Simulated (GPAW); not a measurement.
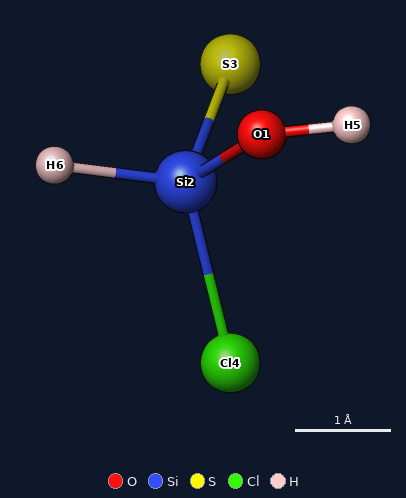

Fig. 1: The input geometry (ball-and-stick view, seen at a tilt; atoms are numbered from 1 in the order of the input). Bond lengths as drawn: Cl–Si 2.02 Å, H–O 0.95 Å, H–Si 1.44 Å, O–Si 1.61 Å and S–Si 2.14 Å.

# SiH2SClO: calculation of the molecule and its ions (part 1 of 2)

The run: calculation of the molecule and its ions of SiH2SClO, multiplicity 2. Method and program: PBE/real-space grid, UKS, scalar-relativistic datasets (GPAW 26.7.0).

The geometry comes from this level: GFN2-xTB.

## Input (clh2ossi.py)
```python
from ase.io import read
from gpaw import GPAW

molecule = read('clh2ossi.sdf')
molecule.center(vacuum=4.5)

energies = {}
for name, charge, unpaired in [('neutral', 0, 1), ('oxidised', 1, 0)]:
    molecule.set_initial_magnetic_moments([unpaired / len(molecule)] * len(molecule))
    gpaw_calc = GPAW(mode='fd',
                     h=0.25,
                     xc='PBE',
                     charge=charge,
                     occupations={'name': 'fermi-dirac', 'width': 0.01, 'fixmagmom': unpaired > 0},
                     maxiter=100,
                     symmetry='off',
                     txt='-')
    molecule.calc = gpaw_calc
    energies[name] = molecule.get_potential_energy()
    print(f'{name:10} {energies[name]:12.5f} eV')

ip = energies['oxidised'] - energies['neutral']
print(f'Vertical IP             {ip:.3f} eV')
```

## File clh2ossi.sdf
```

     RDKit          3D

  6  5  0  0  0  0  0  0  0  0999 V2000
   -1.0635    0.2551   -0.7092 O   0  0  0  0  0  0  0  0  0  0  0  0
    0.3917    0.0208   -0.0511 Si  0  0  1  0  0  4  0  0  0  0  0  0
    0.5120    0.9764    1.8564 S   0  0  0  0  0  1  0  0  0  0  0  0
    0.7758   -1.9445    0.1916 Cl  0  0  0  0  0  0  0  0  0  0  0  0
   -1.8949    0.0276   -0.2985 H   0  0  0  0  0  0  0  0  0  0  0  0
    1.2790    0.6645   -0.9893 H   0  0  0  0  0  0  0  0  0  0  0  0
  2  1  1  0
  3  2  1  0
  4  2  1  0
  5  1  1  0
  2  6  1  6
M  RAD  1   3   2
M  END
$$$$
```

Hardware: 1 thread of Arm Neoverse V1, 24 GiB of memory available, shared host.

Run as:
```bash
python clh2ossi.py
```

## The program's output
```
__  _  _
 | _ |_)|_||  |
 |__||  | ||/\| - 26.7.0

units:  Angstrom and eV
cores:  1
OpenMP: False

Versions:
  Python: 3.12.14
  ASE:    3.29.0
  Numpy:  2.5.5
  Scipy:  1.18.1
  Libxc:  7.0.0

        _gpaw.cpython-312-aarch64-linux-gnu.so

Input parameters:
  mode=FD(),
  charge=0.0,
  h=0.25,
  maxiter=100,
  occupations=Occupations(name='fermi-dirac', width=0.01, fixmagmom=True),
  symmetry=Symmetry(point_group=False, time_reversal=False),
  xc=XC(name='PBE')

Diagonalizing LCAO Hamiltonian
Converting LCAO to fd mode
        .-----------------------------.
       /|                             |
      / |                             |
     /  |                             |
    /   |                             |
   /    |                             |
  /     |                             |
 *      |                             |
 |      |             S               |
 |      |                             |
 |      |                             |
 |      |             Si              |
 |      |       H O  Cl H             |
 |      |                             |
 |      |                             |
 |      .-----------------------------.
 |     /                             /
 |    /                             /
 |   /                             /
 |  /                             /
 | /                             /
 |/                             /
 *-----------------------------*

Atoms  # Å, Bohr magnetons
|   | symbol |        x |        y |        z |    initial magnetic moments |
|---|--------|----------|----------|----------|-----------------------------|
| 0 |      O | 5.331400 | 6.699600 | 4.780100 | ( 0.0000,  0.0000,  0.1667) |
| 1 |     Si | 6.786600 | 6.465300 | 5.438200 | ( 0.0000,  0.0000,  0.1667) |
| 2 |      S | 6.906900 | 7.420900 | 7.345700 | ( 0.0000,  0.0000,  0.1667) |
| 3 |     Cl | 7.170700 | 4.500000 | 5.680900 | ( 0.0000,  0.0000,  0.1667) |
| 4 |      H | 4.500000 | 6.472100 | 5.190800 | ( 0.0000,  0.0000,  0.1667) |
| 5 |      H | 7.673900 | 7.109000 | 4.500000 | ( 0.0000,  0.0000,  0.1667) |

Unit cell  # Å
| periodic |         x |         y |         z |   lengths |    angles |
|----------|-----------|-----------|-----------|-----------|-----------|
|       no | 12.173900 |  0.000000 |  0.000000 | 12.173900 | 90.000000 |
|       no |  0.000000 | 11.920900 |  0.000000 | 11.920900 | 90.000000 |
|       no |  0.000000 |  0.000000 | 11.845700 | 11.845700 | 90.000000 |

Number of symmetries: 1
Symmetry operations  # r_c * U_cc + t_c -> r_c
|   | kind |            matrix            |
|---|------|------------------------------|
| 0 |  E   |  1, 0, 0,  0, 1, 0,  0, 0, 1 |

BZ-sampling:
  Number of BZ points: 1
  Number of IBZ points: 1

  Monkhorst-Pack size: [1, 1, 1]
  Monkhorst-Pack shift: [0, 0, 0]

K-points  # in reciprocal-cell coordinates
|   |                                coordinates |     weight |
|---|--------------------------------------------|------------|
| 0 | (  0.00000000,   0.00000000,   0.00000000) | 1.00000000 |

Uniform wave function grid shape: (np.int64(47), np.int64(47), np.int64(47))
Spin-components: 2 (collinear spins)
Bands:           18
Projectors:      26
Spin-degeneracy: 1
Datatype:        float64

  Storage: CPU
  Wave functions: 29_901_024 bytes (29_901_024 per core)

Parallelization:
  kpt:    1
  domain: 1
  band:   1

Density:
  Valence electrons: 25.0
  Components: 2
  Grid points: [48 48 48]
  Charge: 0.0  # |e|

Potential:
  Grid points: [48 48 48]

species:
  O:
    name:    Oxygen
    Z:       8.0
    valence: 6
    core:    2
    charge:  0.0  # [|e|]
    file:    O.PBE.gz
    compensation charges:
      type: gauss
      rc: 0.21  # [Å]
      lmax: 2
    cutoffs:
      filter: 1.17  # [Å]
      core: 0.83  # [Å]
    projectors
    | kind |    occ | energy [eV] | rcut [Å] |
    |------|--------|-------------|----------|
    |   2s |  2.000 |     -23.961 |    0.688 |
    |   2p |  4.000 |      -9.029 |    0.598 |
    |    s |        |       3.251 |    0.688 |
    |    p |        |      18.182 |    0.598 |
    |    d |        |       0.000 |    0.619 |

    Using partial waves for O as LCAO basis

  Si:
    name:    Silicon
    Z:       14.0
    valence: 4
    core:    10
    charge:  0.0  # [|e|]
    file:    Si.PBE.gz
    compensation charges:
      type: gauss
      rc: 0.33  # [Å]
      lmax: 2
    cutoffs:
      filter: 1.86  # [Å]
      core: 2.06  # [Å]
    projectors
    | kind |    occ | energy [eV] | rcut [Å] |
    |------|--------|-------------|----------|
    |   3s |  2.000 |     -10.812 |    1.058 |
    |   3p |  2.000 |      -4.081 |    1.058 |
    |    s |        |      16.399 |    1.058 |
    |    p |        |      23.130 |    1.058 |
    |    d |        |       0.000 |    1.058 |

    Using partial waves for Si as LCAO basis

  S:
    name:    Sulfur
    Z:       16.0
    valence: 6
    core:    10
    charge:  0.0  # [|e|]
    file:    S.PBE.gz
    compensation charges:
      type: gauss
      rc: 0.24  # [Å]
      lmax: 2
    cutoffs:
      filter: 1.77  # [Å]
      core: 1.66  # [Å]
    projectors
    | kind |    occ | energy [eV] | rcut [Å] |
    |------|--------|-------------|----------|
    |   3s |  2.000 |     -17.254 |    0.974 |
    |   3p |  4.000 |      -7.008 |    0.979 |
    |    s |        |       9.957 |    0.974 |
    |    p |        |      20.203 |    0.979 |
    |    d |        |       0.000 |    0.900 |

    Using partial waves for S as LCAO basis

  Cl:
    name:    Chlorine
    Z:       17.0
    valence: 7
    core:    10
    charge:  0.0  # [|e|]
    file:    Cl.PBE.gz
    compensation charges:
      type: gauss
      rc: 0.25  # [Å]
      lmax: 2
    cutoffs:
      filter: 1.40  # [Å]
      core: 1.49  # [Å]
    projectors
    | kind |    occ | energy [eV] | rcut [Å] |
    |------|--------|-------------|----------|
    |   3s |  2.000 |     -20.689 |    0.794 |
    |   3p |  5.000 |      -8.594 |    0.794 |
    |    s |        |       6.523 |    0.794 |
    |    p |        |      18.617 |    0.794 |
    |    d |        |       0.000 |    0.794 |

    Using partial waves for Cl as LCAO basis

  H:
    name:    Hydrogen
    Z:       1.0
    valence: 1
    core:    0
    charge:  0.0  # [|e|]
    file:    H.PBE.gz
    compensation charges:
      type: gauss
      rc: 0.15  # [Å]
      lmax: 2
    cutoffs:
      filter: 0.85  # [Å]
      core: 0.53  # [Å]
    projectors
    | kind |    occ | energy [eV] | rcut [Å] |
    |------|--------|-------------|----------|
    |   1s |  1.000 |      -6.494 |    0.476 |
    |    s |        |      20.717 |    0.476 |
    |    p |        |       0.000 |    0.476 |

    Using partial waves for H as LCAO basis

Reference energy: -33364.746169  # eV

eigensolver:
  PPCG
  Converge bands: occupied
  niter=2

density mixing:
  MSR1-Mixer
  Pratt-step length: 0.05
  Maximum mixing coefficient: 0.75
  Old densities: 10
  SVD Regularization: 0.005
  Good broyden scale: 1.0
  Trust region scale: 1.0
  Backstep threshold: 4.0
  History deletion threshold: 6.0
  Fourier metric: weight=20.0, sigma=0.015

occupation numbers:
  Fixed magnetic moment: 1.000
  Fermi-Dirac:
    width: 0.0100  # eV

FastPoissonSolver using
    Stencil: 6*3+1=19 point O(h^6) finite-difference Laplacian
    FFT axes: []
    FST axes: [np.int64(0), np.int64(1), np.int64(2)]

xc functional:
  name: PBE with 2 nearest neighbor stencil
interpolation: tri-quintic # 5. degree polynomial

Initialization done in: 1.250 s

convergence criteria:
- Maximum [total energy] change in last 3 cyles: 0.0005 eV / valence electron
- Maximum integral of absolute [dens]ity change: 0.0001 electrons / valence electron
- Maximum integral of absolute [eigenst]ate change: 4e-08 eV^2 / valence electron
maximum number of iterations: 100

SCF iterations
|iter     |     time |      energy | eigst |  dens |  magmom |
|---------|----------|-------------|-------|-------|---------|
|iter:   1| 00:00:02 |  -28.944599 | +0.82 |       |  +0.9974|
|iter:   2| 00:00:03 |  -28.546144 | -0.17 | -0.67 |  +0.9975|
|iter:   3| 00:00:04 |  -26.947086 | -0.10 | -0.71 |  +0.9989|
|iter:   4| 00:00:06 |  -26.997171 | -0.67 | -1.11 |  +0.9994|
|iter:   5| 00:00:07 |  -27.020615 | -1.35 | -1.40 |  +0.9998|
|iter:   6| 00:00:08 |  -27.029419 | -1.93 | -1.88 |  +1.0000|
|iter:   7| 00:00:09 |  -27.030796c| -2.71 | -2.35 |  +1.0000|
|iter:   8| 00:00:11 |  -27.031149c| -3.25 | -2.71 |  +1.0000|
|iter:   9| 00:00:12 |  -27.031191c| -3.96 | -3.22 |  +1.0000|
|iter:  10| 00:00:13 |  -27.031205c| -4.51 | -3.39 |  +1.0000|
|iter:  11| 00:00:14 |  -27.031212c| -4.80 | -3.63 |  +1.0000|
|iter:  12| 00:00:16 |  -27.031218c| -4.99 | -3.72 |  +1.0000|
|iter:  13| 00:00:17 |  -27.031221c| -4.63 | -3.76 |  +1.0000|
|iter:  14| 00:00:18 |  -27.031223c| -5.36 | -3.82 |  +1.0000|
|iter:  15| 00:00:20 |  -27.031224c| -5.71 | -4.38c|  +1.0000|
|iter:  16| 00:00:21 |  -27.031224c| -5.90 | -4.61c|  +1.0000|
|iter:  17| 00:00:22 |  -27.031224c| -6.80 | -4.79c|  +1.0000|
|iter:  18| 00:00:23 |  -27.031224c| -6.27 | -4.90c|  +1.0000|
|iter:  19| 00:00:25 |  -27.031224c| -7.32 | -5.36c|  +1.0000|
|iter:  20| 00:00:25 |  -27.031224c| -8.00c| -5.82c|  +1.0000|

Converged in 20 steps
SCF loop duration: 24.413 s (1.221 s/step)
Energy contributions relative to reference atoms: (reference = -33364.746169)

Energy contributions:
  Kinetic:          37.121913
  Coulomb:         -38.857570
  Zero:              1.900578
  External:          0.000000
  Xc:              -27.196145
  Entropy:          -0.000000
  Spinorbit:         0.000000
  ----------------------------
  Free energy:     -27.031224
  Extrapolated:    -27.031224

dipole moment: (-0.225508, -0.048005, -0.038771)  # |e|*Ang

Total magnetic moment: (0.000000, 0.000000, 1.000000)
```

Timing: the GPAW run behind this (6 atoms in its input) took 41 s (wall time) on one thread of Arm Neoverse V1. The machine was shared with other jobs.
